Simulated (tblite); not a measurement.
# C4H17NSi3: the cost of one run

The runs use tblite 0.8.0 and PySCF 2.14.0, with density-fitted response routines of our own; the level of theory stands in each step. All values are computed, except where a source is named. Atoms are numbered from 0 throughout.

## 1. The molecule as given

25 atoms, charge 0, multiplicity 1; geometry from: force field or distance geometry start.

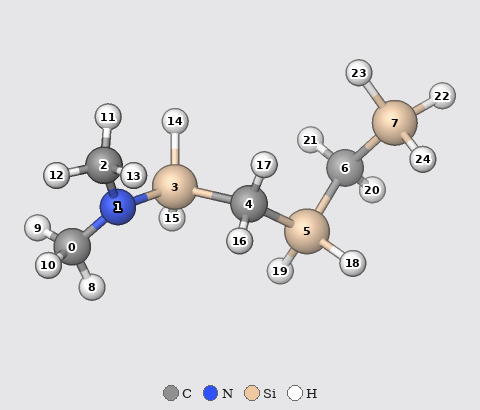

As it starts; carbon grey, nitrogen blue, silicon light orange, hydrogen white, atoms numbered.

## 2. Optimising the geometry with GFN2-xTB

The job: settings as JSON, then the geometry in Å.

```
{"job": {"kind": "relax", "xc": "GFN2-xTB", "basis": "xTB"}, "charge": 0, "multiplicity": 1}
C     -3.468100    -0.941900     0.543900
N     -2.524800     0.020600     0.126500
C     -2.986200     1.220000    -0.435300
Si    -0.953100    -0.551000    -0.390500
C      0.322000     0.406400     0.608500
Si     1.798800    -0.620500     1.040800
C      3.038100    -0.723600    -0.369700
Si     3.892300     0.901600    -0.648600
H     -3.022000    -1.653800     1.283600
H     -3.955600    -1.536900    -0.236500
H     -4.276400    -0.401600     1.115900
H     -2.681700     1.398800    -1.491000
H     -4.114100     1.237700    -0.337000
H     -2.638600     2.055100     0.219700
H     -0.686400    -0.225800    -1.799500
H     -0.731600    -1.990900    -0.223000
H     -0.180200     0.683600     1.557100
H      0.580500     1.354500     0.103400
H      2.446500     0.034100     2.187000
H      1.413600    -1.998800     1.355800
H      3.778100    -1.503500    -0.072600
H      2.536700    -1.104600    -1.284300
H      5.204300     0.614600    -1.245500
H      3.117700     1.676400    -1.636200
H      4.079200     1.673800     0.594200
```

Command:

```sh
$ OMP_NUM_THREADS=1 python probes_run.py task.json out
```

One launch serves the whole session: the jobs run in the order shown.

**Question.** How long does this first job take on 1 thread of Intel Xeon at 2.50GHz, shared host?

About 9.3 s.
